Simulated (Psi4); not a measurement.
# C2H6AlN (SMILES CC#[N+][AlH3-]): TPSS/6-31G(d) (spherical functions)

What is the energy change on altering one bond length of C2H6AlN at TPSS/6-31G* (spherical functions)? Input form: a Python script.

The results are computed with Psi4 1.11.

13 further runs of the same task are left out: 10 that didn't finish, 3 set aside as unsound or not needed.

## 1. The system as given

C2H6AlN has 10 atoms, charge 0, and is taken as a singlet. SMILES: `CC#[N+][AlH3-]`. The shape is that of a PBE0-D4/def2-TZVP optimisation.

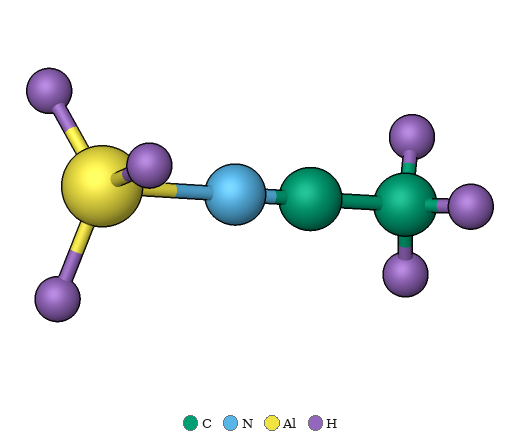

The structure, seen from a chosen angle (carbon teal, nitrogen blue, aluminium yellow, hydrogen purple).

## 2. The energy at TPSS/6-31G(d) (spherical functions)

File run.py:

```python
import psi4

psi4.set_memory('2200 MB')
psi4.set_num_threads(1)
psi4.set_output_file('run.log', False)

mol = psi4.geometry("""
0 1
C     -1.88878126     2.91830405    -2.29904080
C     -0.65101065     1.00816889    -0.80199977
N      0.33126899    -0.50587968     0.38550413
Al     2.07794285    -3.17908626     2.49047006
H     -2.83251049     4.26794645    -1.05824663
H     -3.28509990     2.03542401    -3.53322094
H     -0.49340749     3.90984335    -3.44875018
H      1.01686163    -5.65235981     1.11229280
H      0.92785553    -2.48895828     5.20052629
H      4.95353909    -2.40996773     1.95813421
units bohr
symmetry c1
""")

psi4.set_options(dict(puream=True, e_convergence=1e-09, d_convergence=1e-08, scf_type='pk', dft_radial_points=99, dft_spherical_points=590))

energy_value = psi4.energy('tpss/6-31G*')
print(f'tpss/6-31G* energy: {energy_value:.10f} Eh')
```

Started as:

```console
python run.py
```

run.log:

```text
[...]
  Running in c1 symmetry.
[...]
  Nuclear repulsion =  131.584283595478723
[...]
  Multiplicity = 1
[...]
  Nalpha       = 19
  Nbeta        = 19
[...]
    Number of basis functions: 72
[...]
   @RKS iter   1:  -376.73480985799256   -4.76821e-01   1.01722e-02 ADIIS/DIIS
[...]
   @RKS iter  11:  -377.01407111169050   -2.50111e-12   5.10972e-09 DIIS
[...]
    Orbital Energies [Eh]
    ---------------------
    Doubly Occupied:
       1A    -55.566500     2A    -14.186128     3A    -10.107377
       4A    -10.086190     5A     -3.925462     6A     -2.498932
       7A     -2.491982     8A     -2.491980     9A     -0.916201
      10A     -0.772637    11A     -0.528121    12A     -0.469666
      13A     -0.469647    14A     -0.460918    15A     -0.363476
      16A     -0.363472    17A     -0.305742    18A     -0.225957
      19A     -0.225946
[...]
  @RKS Final Energy:  -377.01407111169050
   => Energetics <=
    Nuclear Repulsion Energy =            131.5842835954787233
    One-Electron Energy =                -777.8472457140799179
    Two-Electron Energy =                 307.9038318811421391
    DFT Exchange-Correlation Energy =     -38.6549408742314355
    Empirical Dispersion Energy =           0.0000000000000000
    VV10 Nonlocal Energy =                  0.0000000000000000
    Total Energy =                       -377.0140711116904981
[...]
 Multipole Moments:
 ------------------------------------------------------------------------------------
     Multipole            Electronic (a.u.)      Nuclear  (a.u.)        Total (a.u.)
 ------------------------------------------------------------------------------------
 L = 1.  Multiply by 2.5417464519 to convert [e a0] to [Debye]
 Dipole X            :          0.4742634           -1.9450842           -1.4708208
 Dipole Y            :         -0.7450251            3.0049627            2.2599377
 Dipole Z            :          0.5784021           -2.3539534           -1.7755512
 Magnitude           :                                                    3.2285003
[...]
```

The script printed:

```text
tpss/6-31G* energy: -377.0140711117 Eh
```

Wall time 32 s (1 thread of Intel Xeon 6975P-C (Granite Rapids), shared host); peak memory 1.5 GiB.

## 3. The distorted shape: energy and forces at TPSS/6-31G(d) (spherical functions)

File c2h6aln.xyz:

```xyz
10
C2H6AlN
C     -1.110281     1.465580    -1.125322
C     -0.455281     0.454780    -0.333122
N      0.064519    -0.346420     0.295278
Al     0.988819    -1.761020     1.409178
H     -1.609681     2.179780    -0.468722
H     -1.849181     0.998380    -1.778422
H     -0.261100     2.069000    -1.825000
H      0.427319    -3.069820     0.679878
H      0.380219    -1.395820     2.843278
H      2.510519    -1.354020     1.127478
```

File c2h6aln.py:

```python
import psi4

psi4.set_memory('2200 MB')
psi4.set_num_threads(1)
psi4.core.set_output_file('output.dat', False)

with open('c2h6aln.xyz') as f:
    atoms = ''.join(f.readlines()[2:])
geom = psi4.geometry('0 1\n' + atoms + 'symmetry c1\nno_reorient\nno_com')

psi4.set_options({
    'basis': '6-31G*',
    'puream': True,
    'e_convergence': 1e-09,
    'd_convergence': 1e-08,
    'scf_type': 'pk',
    'dft_radial_points': 99,
    'dft_spherical_points': 590,
})

e, wfn = psi4.gradient("TPSS", return_wfn=True)
print('gradient / Eh bohr^-1')
print(e.np.round(6))
print(f'energy = {wfn.energy():.10f} Eh')
```

Started as:

```console
python c2h6aln.py
```

output.dat:

```text
[...]
  Running in c1 symmetry.
[...]
  Nuclear repulsion =  131.009592753373141
[...]
  Multiplicity = 1
[...]
  Nalpha       = 19
  Nbeta        = 19
[...]
    Number of basis functions: 72
[...]
   @RKS iter   1:  -376.72101549278710   -5.10078e-01   1.01038e-02 ADIIS/DIIS
[...]
   @RKS iter  11:  -377.00283919291371   -4.14957e-12   5.98360e-09 DIIS
[...]
    Orbital Energies [Eh]
    ---------------------
    Doubly Occupied:
       1A    -55.566657     2A    -14.186290     3A    -10.107726
       4A    -10.099821     5A     -3.925617     6A     -2.499084
       7A     -2.492141     8A     -2.492132     9A     -0.916251
      10A     -0.765011    11A     -0.524337    12A     -0.469880
      13A     -0.461695    14A     -0.449950    15A     -0.363583
      16A     -0.359804    17A     -0.305899    18A     -0.226150
      19A     -0.226062
[...]
  @RKS Final Energy:  -377.00283919291371
   => Energetics <=
    Nuclear Repulsion Energy =            131.0095927533731412
    One-Electron Energy =                -776.7474492689614181
    Two-Electron Energy =                 307.3373342499341447
    DFT Exchange-Correlation Energy =     -38.6023169272595723
    Empirical Dispersion Energy =           0.0000000000000000
    VV10 Nonlocal Energy =                  0.0000000000000000
    Total Energy =                       -377.0028391929137115
[...]
 Multipole Moments:
 ------------------------------------------------------------------------------------
     Multipole            Electronic (a.u.)      Nuclear  (a.u.)        Total (a.u.)
 ------------------------------------------------------------------------------------
 L = 1.  Multiply by 2.5417464519 to convert [e a0] to [Debye]
 Dipole X            :         -8.1016533            6.6348341           -1.4668192
 Dipole Y            :         29.4060598          -27.1526054            2.2534544
 Dipole Z            :        -24.8510698           23.0812774           -1.7697924
 Magnitude           :                                                    3.2189719
[...]
  -Total Gradient:
     Atom            X                  Y                   Z
    ------   -----------------  -----------------  -----------------
       1       -0.039128204684    -0.032108842108     0.036212100020
       2        0.016601912700    -0.029561963573     0.023652583304
       3       -0.021922195145     0.033859101104    -0.026606417528
       4       -0.000696989193     0.001273496247    -0.000983352183
       5        0.000035576054    -0.004455742109    -0.000356989876
       6        0.000860939819    -0.000207163451     0.004340569841
       7        0.044410394251     0.031009814216    -0.036106726167
       8        0.000533175798     0.001062017688     0.000694635811
       9        0.000566935629    -0.000399838532    -0.001180362352
      10       -0.001260441261    -0.000472383978     0.000335027441
[...]
```

The script printed:

```text
gradient / Eh bohr^-1
[[-3.9128e-02 -3.2109e-02  3.6212e-02]
 [ 1.6602e-02 -2.9562e-02  2.3653e-02]
 [-2.1922e-02  3.3859e-02 -2.6606e-02]
 [-6.9700e-04  1.2730e-03 -9.8300e-04]
 [ 3.6000e-05 -4.4560e-03 -3.5700e-04]
 [ 8.6100e-04 -2.0700e-04  4.3410e-03]
 [ 4.4410e-02  3.1010e-02 -3.6107e-02]
 [ 5.3300e-04  1.0620e-03  6.9500e-04]
 [ 5.6700e-04 -4.0000e-04 -1.1800e-03]
 [-1.2600e-03 -4.7200e-04  3.3500e-04]]
energy = -377.0028391929 Eh
```

It took 37 s on 1 thread of Intel Xeon 6975P-C (Granite Rapids), shared host; peak memory 1.4 GiB.

## 4. Outcome

Level: TPSS/6-31G* (spherical functions).

| quantity | value |
| --- | --- |
| first shape: total energy | -377.01407 Eh |
| first shape: dipole moment | 8.21 D |
| first shape: HOMO energy | -6.15 eV |
| first shape: LUMO energy | -1.51 eV |
| first shape: HOMO–LUMO gap | 4.63 eV |
| distorted shape: total energy | -377.00284 Eh |
| distorted shape: dipole moment | 8.18 D |
| distorted shape: HOMO energy | -6.15 eV |
| distorted shape: LUMO energy | -1.77 eV |
| distorted shape: HOMO–LUMO gap | 4.39 eV |
| distorted shape: largest force on an atom | 3.347 eV/Å |
| energy change with the C1–H7 bond stretched from 1.091 to 1.255 Å | 0.306 eV |

With the C1–H7 bond stretched from 1.091 to 1.255 Å the energy rises by 0.31 eV (7.0 kcal/mol). The first shape isn't relaxed at this level, so the change isn't measured from a minimum.
